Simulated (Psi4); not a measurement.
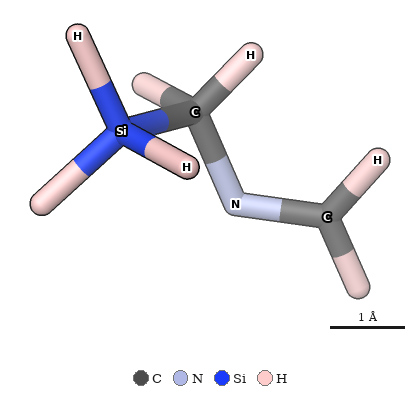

Figure 1. The structure (stick view, seen at a tilt). Bond lengths as drawn: C–H 1.09 to 1.10 Å, C–N 1.26 to 1.44 Å, C–Si 1.89 Å and H–Si 1.48 to 1.49 Å.

**Property calculation of C2H7NSi**

The run: property calculation of C2H7NSi, SMILES C=NC[SiH3]. Method and program: PBE/6-311G**, RKS (Psi4 1.11).

The geometry comes from this level: PBE0-D4/def2-TZVP.

**The input (input.in)**
```
memory 1600 mb

molecule m {
  0 1
  C     -0.639400     1.869300     0.363900
  N     -0.998600     0.713100     0.018000
  C     -0.299000    -0.417000     0.562600
  Si     0.706300    -1.257400    -0.802700
  H     -1.145900     2.733500    -0.063200
  H      0.166900     2.059000     1.086600
  H     -1.029900    -1.151400     0.917900
  H      0.365200    -0.161700     1.404500
  H      1.729600    -0.311300    -1.319900
  H     -0.179800    -1.683000    -1.914500
  H      1.389900    -2.450100    -0.232400
  units angstrom
  symmetry c1
}

set globals {
  basis                6-311G**
  puream               true
  scf_type             pk
  dft_radial_points    99
  dft_spherical_points 590
}

E, wfn = energy('pbe', return_wfn=True)
oeprop(wfn, 'DIPOLE', 'QUADRUPOLE', 'MULLIKEN_CHARGES', 'LOWDIN_CHARGES')
```

Launch command:
```bash
psi4 -n 1 input.in input.out
```

**Output**
```
Psi4 1.11 release

   => Loading Basis Set <=

    Name: 6-311G**
    Role: ORBITAL
    Keyword: BASIS

         ---------------------------------------------------------
                                   SCF
                              RKS Reference
                        1 Threads,   1525 MiB Core
         ---------------------------------------------------------

  ==> Geometry <==

    Molecular point group: c1
    Full point group: C1

    Geometry (in Angstrom), charge = 0, multiplicity = 1:

       Center              X                  Y                   Z               Mass
    ------------   -----------------  -----------------  -----------------  -----------------
         C           -0.582194029229     1.988935425956     0.517374427885    12.000000000000
         N           -0.941394029229     0.832735425956     0.171474427885    14.003074004430
         C           -0.241794029229    -0.297364574044     0.716074427885    12.000000000000
         SI           0.763505970771    -1.137764574044    -0.649225572115    27.976926534650
         H           -1.088694029229     2.853135425956     0.090274427885     1.007825032230
         H            0.224105970771     2.178635425956     1.240074427885     1.007825032230
         H           -0.972694029229    -1.031764574044     1.071374427885     1.007825032230
         H            0.422405970771    -0.042064574044     1.557974427885     1.007825032230
         H            1.786805970771    -0.191664574044    -1.166425572115     1.007825032230
         H           -0.122594029229    -1.563364574044    -1.761025572115     1.007825032230
         H            1.447105970771    -2.330464574044    -0.078925572115     1.007825032230

  Running in c1 symmetry.

  Rotational constants: A =      0.57425  B =      0.09904  C =      0.09454 [cm^-1]
  Rotational constants: A =  17215.67150  B =   2969.10421  C =   2834.33753 [MHz]
  Nuclear repulsion =  156.461324267341780

  Charge       = 0
  Multiplicity = 1
  Electrons    = 40
  Nalpha       = 20
  Nbeta        = 20

  ==> Algorithm <==

  SCF Algorithm Type is PK.
  DIIS enabled.
  MOM disabled.
  Fractional occupation disabled.
  Guess Type is SAD.
  Energy threshold   = 1.00e-06
  Density threshold  = 1.00e-06
  Integral threshold = 1.00e-12

  ==> Primary Basis <==

  Basis Set: 6-311G**
    Blend: 6-311G**
    Number of shells: 64
    Number of basis functions: 122
    Number of Cartesian functions: 126
    Spherical Harmonics?: true
    Max angular momentum: 2

  ==> DFT Potential <==

   => LibXC <=

    Version 7.1.2

   => Composite Functional: PBE <=

    PBE GGA Exchange-Correlation Functional

    Deriv               =              1
    GGA                 =           TRUE
    Meta                =          FALSE

    Exchange Hybrid     =          FALSE
    MP2 Hybrid          =          FALSE

   => Exchange Functionals <=

    1.0000     XC_GGA_X_PBE

   => Correlation Functionals <=

    1.0000     XC_GGA_C_PBE

   => LibXC Density Thresholds  <==

    XC_GGA_C_PBE:  1.00E-12
    XC_GGA_X_PBE:  1.00E-15

   => Molecular Quadrature <=

    Radial Scheme          =       TREUTLER
    Pruning Scheme         =           NONE
    Nuclear Scheme         =       TREUTLER

    Blocking Scheme        =         OCTREE
    BS radius alpha        =              1
    Pruning alpha          =              1
    Radial Points          =             99
    Spherical Points       =            590
    Total Points           =         608944
    Total Blocks           =           4311
    Max Points             =            256
    Max Functions          =            117
    Weights Tolerance      =       1.00E-15

  ==> Integral Setup <==

  Using in-core PK algorithm.
   Calculation information:
      Number of atoms:                  11
      Number of AO shells:              64
      Number of primitives:            116
      Number of atomic orbitals:       126
      Number of basis functions:       122

      Integral cutoff                 1.00e-12
      Number of threads:                 1

  Performing in-core PK
  Using 56302512 doubles for integral storage.
  We computed 1805772 shell quartets total.
  Whereas there are 2164240 unique shell quartets.

  ==> DiskJK: Disk-Based J/K Matrices <==

    J tasked:                  Yes
    K tasked:                   No
    wK tasked:                  No
    Memory [MiB]:             1029
    Schwarz Cutoff:          1E-12

  Cached 7.1% of DFT collocation blocks in 0.108 [GiB].

  Minimum eigenvalue in the overlap matrix is 4.4513966882E-03.
  Reciprocal condition number of the overlap matrix is 7.1046350066E-04.
    Using symmetric orthogonalization.

  ==> Pre-Iterations <==

  SCF Guess: Superposition of Atomic Densities via on-the-fly atomic UHF (no occupation information).

   -------------------------
    Irrep   Nso     Nmo
   -------------------------
     A        122     122
   -------------------------
    Total     122     122
   -------------------------

  ==> Iterations <==

                        Total Energy        Delta E     RMS |[F,P]|

   @RKS iter SAD:  -423.80458507086206   -4.23805e+02   0.00000e+00
   @RKS iter   1:  -423.92884858654020   -1.24264e-01   7.40314e-03 DIIS/ADIIS
   @RKS iter   2:  -423.01562524298055    9.13223e-01   1.23627e-02 DIIS/ADIIS
   @RKS iter   3:  -424.23014482972167   -1.21452e+00   3.93133e-03 DIIS/ADIIS
   @RKS iter   4:  -424.31480332357432   -8.46585e-02   1.80917e-03 DIIS/ADIIS
   @RKS iter   5:  -424.33586960937316   -2.10663e-02   3.98756e-04 DIIS/ADIIS
   @RKS iter   6:  -424.33707976634469   -1.21016e-03   9.31864e-05 DIIS
   @RKS iter   7:  -424.33715010486685   -7.03385e-05   3.08126e-05 DIIS
   @RKS iter   8:  -424.33715633726439   -6.23240e-06   1.08679e-05 DIIS
   @RKS iter   9:  -424.33715718228524   -8.45021e-07   1.40532e-06 DIIS
   @RKS iter  10:  -424.33715719784033   -1.55551e-08   3.82361e-07 DIIS
  Energy and wave function converged.

  ==> Post-Iterations <==

   Electrons on quadrature grid:
      Ntotal   =   40.0000040513 ; deviation = 4.051e-06

    Orbital Energies [Eh]
    ---------------------

    Doubly Occupied:

       1A    -65.384013     2A    -13.983884     3A     -9.913147
       4A     -9.904023     5A     -5.044503     6A     -3.454611
       7A     -3.454390     8A     -3.454143     9A     -0.851340
      10A     -0.651630    11A     -0.530228    12A     -0.477124
      13A     -0.432241    14A     -0.424042    15A     -0.369456
      16A     -0.331092    17A     -0.305638    18A     -0.300404
      19A     -0.255638    20A     -0.216323

    Virtual:

      21A     -0.052333    22A      0.000541    23A      0.029724
      24A      0.031009    25A      0.045882    26A      0.049050
      27A      0.071635    28A      0.073649    29A      0.101760
      30A      0.134830    31A      0.145203    32A      0.146555
      33A      0.201341    34A      0.242563    35A      0.273981
      36A      0.285763    37A      0.309782    38A      0.340016
      39A      0.355366    40A      0.369427    41A      0.370739
      42A      0.429141    43A      0.454528    44A      0.470263
      45A      0.486536    46A      0.530487    47A      0.544864
      48A      0.565115    49A      0.578233    50A      0.615594
      51A      0.671234    52A      0.712038    53A      0.716951
      54A      0.753317    55A      0.763899    56A      0.802532
      57A      0.883342    58A      0.893308    59A      0.975876
      60A      1.039982    61A      1.078291    62A      1.100479
      63A      1.123133    64A      1.172573    65A      1.202734
      66A      1.217892    67A      1.248609    68A      1.337717
      69A      1.359899    70A      1.371967    71A      1.388006
      72A      1.457472    73A      1.485263    74A      1.530884
      75A      1.558404    76A      1.573211    77A      1.586337
      78A      1.599275    79A      1.621865    80A      1.663062
      81A      1.675536    82A      1.753309    83A      1.792880
      84A      1.842741    85A      1.913178    86A      1.984585
      87A      2.020748    88A      2.027101    89A      2.039814
      90A      2.158050    91A      2.243219    92A      2.296702
      93A      2.317800    94A      2.395723    95A      2.411984
      96A      2.450997    97A      2.453233    98A      2.463198
      99A      2.480753   100A      2.530954   101A      2.543277
     102A      2.603485   103A      2.631080   104A      2.710104
     105A      2.808282   106A      2.962799   107A      3.055865
     108A      3.430627   109A      3.505503   110A      3.584684
     111A      3.670947   112A      3.756430   113A      4.138564
     114A      4.866515   115A      5.489601   116A     11.198320
     117A     11.201920   118A     11.222298   119A     23.544103
     120A     23.706815   121A     35.276956   122A    140.368905

    Final Occupation by Irrep:
              A
    DOCC [    20 ]
    NA   [    20 ]
    NB   [    20 ]

  @RKS Final Energy:  -424.33715719784033

   => Energetics <=

    Nuclear Repulsion Energy =            156.4613242673417801
    One-Electron Energy =                -892.9786145588553836
    Two-Electron Energy =                 353.1225929713389178
    DFT Exchange-Correlation Energy =     -40.9424598776656339
    Empirical Dispersion Energy =           0.0000000000000000
    VV10 Nonlocal Energy =                  0.0000000000000000
    Total Energy =                       -424.3371571978403267

Computation Completed

Properties will be evaluated at   0.000000,   0.000000,   0.000000 [a0]

Properties computed using the SCF density matrix

 Multipole Moments:

 ------------------------------------------------------------------------------------
     Multipole            Electronic (a.u.)      Nuclear  (a.u.)        Total (a.u.)
 ------------------------------------------------------------------------------------

 L = 1.  Multiply by 2.5417464519 to convert [e a0] to [Debye]
 Dipole X            :         -1.3433363            1.6097421            0.2664058
 Dipole Y            :          0.2929457           -0.1467995            0.1461461
 Dipole Z            :         -0.4338114            0.8790573            0.4452459
 Magnitude           :                                                    0.5390498

 ------------------------------------------------------------------------------------

	total time  =         27 seconds =       0.45 minutes

Properties will be evaluated at   0.000000,   0.000000,   0.000000 [a0]
OEProp: No title given, name of density matrix used for the following properties is 'SCF density'

 Multipole Moments:

 ------------------------------------------------------------------------------------
     Multipole            Electronic (a.u.)      Nuclear  (a.u.)        Total (a.u.)
 ------------------------------------------------------------------------------------

 L = 1.  Multiply by 2.5417464519 to convert [e a0] to [Debye]
 Dipole X            :         -1.3433363            1.6097421            0.2664058
 Dipole Y            :          0.2929457           -0.1467995            0.1461461
 Dipole Z            :         -0.4338114            0.8790573            0.4452459
 Magnitude           :                                                    0.5390498

 L = 2.  Multiply by 1.3450342976 to convert [e a0^2] to [Debye ang]
 Quadrupole XX       :       -114.2734344           87.1735593          -27.0998751
 Quadrupole XY       :        105.2862793         -104.7065443            0.5797350
 Quadrupole XZ       :         46.5273160          -46.7903196           -0.2630035
 Quadrupole YY       :       -270.0397705          246.7893017          -23.2504688
 Quadrupole YZ       :        -75.3886871           75.6577258            0.2690388
 Quadrupole ZZ       :        -98.1452313           72.7726659          -25.3725654
 Traceless XX        :         46.5460443          -48.4049496           -1.8589053
 Traceless YY        :       -109.2202917          111.2107927            1.9905010
 Traceless ZZ        :         62.6742474          -62.8058431           -0.1315957

 ------------------------------------------------------------------------------------
  Mulliken Charges: (a.u.)
   Center  Symbol    Alpha    Beta     Spin     Total
       1     C     3.03940  3.03940  0.00000 -0.07881
       2     N     3.60689  3.60689  0.00000 -0.21379
       3     C     3.20874  3.20874  0.00000 -0.41749
       4    SI     6.75432  6.75432  0.00000  0.49136
       5     H     0.43899  0.43899  0.00000  0.12201
       6     H     0.45998  0.45998  0.00000  0.08004
       7     H     0.41572  0.41572  0.00000  0.16856
       8     H     0.43914  0.43914  0.00000  0.12172
       9     H     0.54557  0.54557  0.00000 -0.09113
      10     H     0.53929  0.53929  0.00000 -0.07858
      11     H     0.55194  0.55194  0.00000 -0.10389

   Total alpha = 20.00000, Total beta = 20.00000, Total charge = -0.00000

  Lowdin Charges: (a.u.)
   Center  Symbol    Alpha    Beta     Spin     Total
       1     C     2.99833  2.99833  0.00000  0.00334
       2     N     3.48842  3.48842  0.00000  0.02316
       3     C     3.09456  3.09456  0.00000 -0.18912
       4    SI     6.72258  6.72258  0.00000  0.55483
       5     H     0.50158  0.50158  0.00000 -0.00317
       6     H     0.51426  0.51426  0.00000 -0.02852
       7     H     0.48911  0.48911  0.00000  0.02179
       8     H     0.50240  0.50240  0.00000 -0.00481
       9     H     0.56334  0.56334  0.00000 -0.12668
      10     H     0.56005  0.56005  0.00000 -0.12009
      11     H     0.56537  0.56537  0.00000 -0.13074

  Total alpha = 20.00000, Total beta = 20.00000, Total charge = -0.00000

    Psi4 run time: 0:00:27.28
```

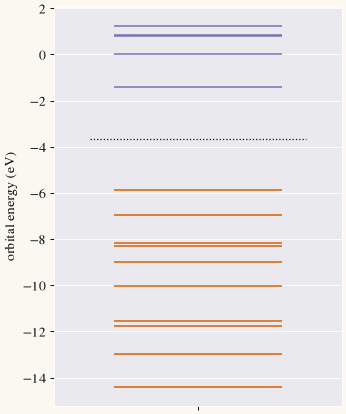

Figure 2. Orbital energies near the frontier; the dotted line parts filled from empty levels, and levels within 0.02 eV of each other stand side by side. Highest filled −5.89 eV, lowest empty −1.42 eV, 4.47 eV apart.

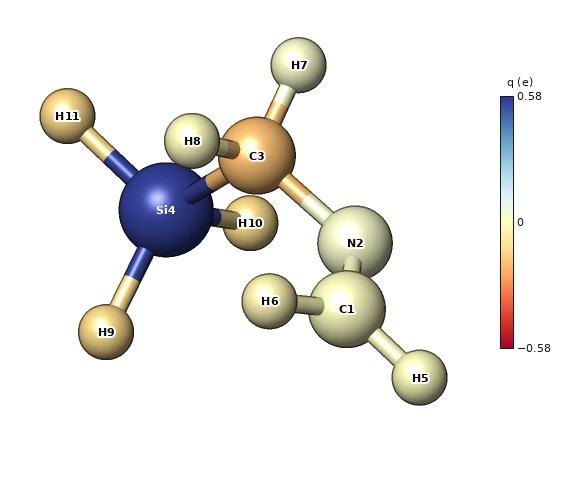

Figure 3. Löwdin charges, as the colour of each atom (ball-and-stick view, seen at a tilt; atoms are numbered from 1 in the order of the input). By element: C −0.19 to 0.00, N +0.02, Si +0.55 and H −0.13 to +0.02 e.

**Summary**

| quantity | value |
| --- | --- |
| outcome | converged |
| total energy | −424.337157 hartree |
| basis functions | 122 |
| HOMO | −5.89 eV |
| LUMO | −1.42 eV |
| dipole moment | 1.37 D |
| hardware | 1 thread of AMD EPYC (Zen 3), 24 GiB of memory available, shared host |
| wall time | 29 s |
| peak memory | 0.78 GiB |
